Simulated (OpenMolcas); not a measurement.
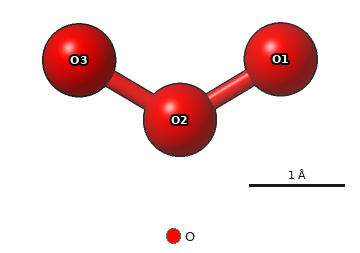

*The structure (ball-and-stick view, seen on its broad side; atoms are numbered from 1 in the order of the input).*

## Single-point calculation, with input and output: O₃ (part 1 of 2)

O₃, computed with CASPT2/ANO-L-VDZP (OpenMolcas 26.06).

The geometry comes from this level: PBE0-D4/def2-TZVP.

The input
```
* O3 CASPT2
&gateway
coord=coord.xyz
basis=ANO-L-VDZP
group=NoSym
ricd
&seward
&rasscf
fileorb=$CurrDir/step2.RasOrb
spin=1
nactel=4 0 0
inactive=10
ras2=3
orblisting=Few
&caspt2
ipea=0
imaginary=0.1
properties
```

File coord.xyz
```
3

O      0.848700    -0.535900     0.409500
O     -0.228900    -0.317600    -0.159400
O     -0.619800     0.853500    -0.250100
```

Launch command:
```bash
export MOLCAS_MEM=1860
pymolcas step5.input > step5.log
```

Log
```
--- Start Module: gateway ---

                                              &GATEWAY

                       available to each process: 1.9 GB of memory, 1 thread

++    Symmetry information:
      ---------------------

                    Character Table for C1

                             E
                    a        1  x, y, xy, Rz, z, xz, Ry, yz, Rx, I
--

++    Basis set information:
      ----------------------

      Basis set label: O.ANO-L...3S2P1D.

      Electronic valence basis set:
      ------------------
      Associated Effective Charge   8.000000 au
      Associated Actual Charge      8.000000 au
      Nuclear Model: Point charge

      Shell  nPrim  nBasis  Cartesian Spherical Contaminant
         s      14       3        X
         p       9       2        X
         d       4       1                 X
--

++    Molecular structure info:
      -------------------------

                    ************************************************
                    **** Cartesian Coordinates / bohr, angstrom ****
                    ************************************************

     Center  Label                x              y              z                     x              y              z
        1      O1               1.603811      -1.012704       0.773843              0.848700      -0.535900       0.409500
        2      O2              -0.432558      -0.600177      -0.301222             -0.228900      -0.317600      -0.159400
        3      O3              -1.171252       1.612881      -0.472621             -0.619800       0.853500      -0.250100

                    ***************************************
                    *    InterNuclear Distances / bohr    *
                    ***************************************

               1 O1            2 O2            3 O3
    1 O1       0.000000
    2 O2       2.339389        0.000000
    3 O3       4.018500        2.339374        0.000000

                    *******************************************
                    *    InterNuclear Distances / angstrom    *
                    *******************************************

               1 O1            2 O2            3 O3
    1 O1       0.000000
    2 O2       1.237951        0.000000
    3 O3       2.126499        1.237944        0.000000

                    **************************************
                    *    Valence Bond Angles / degree    *
                    **************************************
                          Atom centers                 Phi
                      1 O1       2 O2       3 O3       118.38
--

            Nuclear Potential Energy             70.64164831 au

--- Stop Module: gateway /rc=_RC_ALL_IS_WELL_ ---

--- Start Module: seward ---

                                              &SEWARD

                       available to each process: 1.9 GB of memory, 1 thread

               SEWARD will generate:
                  Multipole Moment integrals up to order  2
                  Kinetic Energy integrals
                  Nuclear Attraction integrals (point charge)
                  One-Electron Hamiltonian integrals
                  Velocity integrals
                  Orbital angular momentum around ( -0.0000  -0.0000   0.0000 )
                  Velocity quadrupole around ( -0.0000  -0.0000   0.0000 )
                  RI decomposed two-electron repulsion integrals stored Cholesky style
                   - acCD auxiliary basis
                   - CD Threshold:   1.00E-04

                   Integrals are discarded if absolute value <: 1.00E-14
                   Integral cutoff threshold is set to       <: 1.00E-16

            Nuclear Potential Energy             70.64164831 au

      Basis set specifications :
      Symmetry species         a
      Basis functions           42

--- Stop Module: seward /rc=_RC_ALL_IS_WELL_ ---

--- Start Module: rasscf ---

                                              &RASSCF

                       available to each process: 1.9 GB of memory, 1 thread

      Header of the ONEINT file:
      --------------------------

      OrdInt status: non-squared

      Cartesian coordinates in angstrom:
      -----------------------------------------------------
      No.  Label        X            Y            Z
      -----------------------------------------------------
       1   O1         0.84870000  -0.53590000   0.40950000
       2   O2        -0.22890000  -0.31760000  -0.15940000
       3   O3        -0.61980000   0.85350000  -0.25010000
      -----------------------------------------------------
      Nuclear repulsion energy =   70.64164831

++    Wave function specifications:
      -----------------------------

      Number of closed shell electrons          20
      Number of electrons in active shells       4
      Max number of holes in RAS1 space          0
      Max nr of electrons in RAS3 space          0
      Number of inactive orbitals               10
      Number of active orbitals                  3
      Number of secondary orbitals              29
      Spin quantum number                      0.0
      State symmetry                             1
--

++    Orbital specifications:
      -----------------------

      Symmetry species                           1
                                                 a
      Frozen orbitals                            0
      Inactive orbitals                         10
      Active orbitals                            3
      RAS1 orbitals                              0
      RAS2 orbitals                              3
      RAS3 orbitals                              0
      Secondary orbitals                        29
      Deleted orbitals                           0
      Number of basis functions                 42
--

++    CI expansion specifications:
      ----------------------------

      Number of CSFs                             6
      Number of spin combinations                6
      Number of determinants                     9
      Number of root(s) required                 1
      Root chosen for geometry opt.              1
      CI root used                               1

      highest root included in the CI            1
      max. size of the explicit Hamiltonian      6
--

++    Optimization specifications:
      ----------------------------

      RASSCF algorithm: LK RI/DF
      Maximum number of macro iterations       200
      Maximum number of SX iterations          100
      Threshold for RASSCF energy            1.000E-08
      Threshold for max MO rotation          1.000E-01
      Threshold for max BLB element          1.000E-04
      Level shift parameter                  5.000E-01
      Make Quasi-Newton update
--

      The MO-coefficients are taken from the file:
      step2.RasOrb
      Title: RASSCF average (pseudo-natural) orbitals

      Total molecular charge    0.00

      ************************************************************************************************************************
      *                                            Wave function control section                                             *
      ************************************************************************************************************************

                                         RASSCF iterations: Energy and convergence statistics
                                         ----------------------------------------------------

          iter iter root      energy       change     param      element    value   shift minimum  type update hh:mm:ss
 Nr of preliminary CI iterations:   1
        1   1    3    1  -224.42848983    0.00E+00  -1.74E-04    8  21 1 -3.26E-04*  0.14   0.00    SX    NO    0:00:00
        2   1    3    1  -224.42849014   -3.17E-07* -4.74E-05    8  19 1 -1.46E-04*  0.14   0.00    SX    NO    0:00:00
        3   1    3    1  -224.42849016   -1.34E-08* -3.48E-05    8  19 1  1.07E-04*  0.14   0.00    SX    NO    0:00:00
        4   1    3    1  -224.42849017   -1.11E-08* -2.95E-05    8  19 1 -9.09E-05   0.14   0.00    SX    NO    0:00:00
        5   1    3    1  -224.42849017    1.01E-09   9.60E-06    8  19 1  8.26E-05   0.14   0.46    QN   YES    0:00:00
      Convergence after  5 iterations
        6   1    3    1  -224.42849017   -3.33E-09   9.60E-06   11  16 1  6.87E-06   0.14   0.46    QN   YES    0:00:00

      ************************************************************************************************************************
                                                      Wave function printout:
                       occupation of active orbitals, and spin coupling of open shells (u,d: Spin up or down)
      ************************************************************************************************************************

      Note: transformation to natural orbitals
      has been made, which may change the order of the CSFs.

      printout of CI-coefficients larger than  0.05 for root  1
      energy=    -224.428490
      conf/sym  111     Coeff  Weight
             1  220  -0.91342 0.83434
             3  202   0.40183 0.16147
             6  022   0.06476 0.00419

      Natural orbitals and occupation numbers for root  1
      sym 1:   1.991612   1.677059   0.331329

      ************************************************************************************************************************
      *                                                    Final results                                                     *
      ************************************************************************************************************************

++    Final optimization conditions:
      ------------------------------

      Average CI energy                            -224.42849017
      RASSCF energy for state  1                   -224.42849017
      Super-CI energy                                -0.00000001
      RASSCF energy change                           -0.00000000
      Max change in MO coefficients               9.279E-06
      Max non-diagonal density matrix element     9.599E-06
      Maximum BLB matrix element                  6.874E-06
      (orbital pair  11,  16 in symmetry   1)
      Norm of electronic gradient            4.810E-05
--

      Final state energy(ies):
      ------------------------

::    RASSCF root number  1 Total energy:   -224.42849017

++    Molecular orbitals:
      -------------------

      Pseudonatural active orbitals and approximate occupation numbers

      Molecular orbitals for symmetry species 1: a

      Orbital                 1         2         3         4         5         6         7         8         9        10
      Energy           -20.8182  -20.6901  -20.6901   -1.7673   -1.4502   -1.0700   -0.8284   -0.8052   -0.5720   -0.5394
      Occ. No.           2.0000    2.0000    2.0000    2.0000    2.0000    2.0000    2.0000    2.0000    2.0000    2.0000
```

The OpenMolcas run behind this (3 atoms in its input) took 1.8 s of wall time on one thread of Intel Xeon 6975P-C (Granite Rapids). The host was shared, so the time is rough.
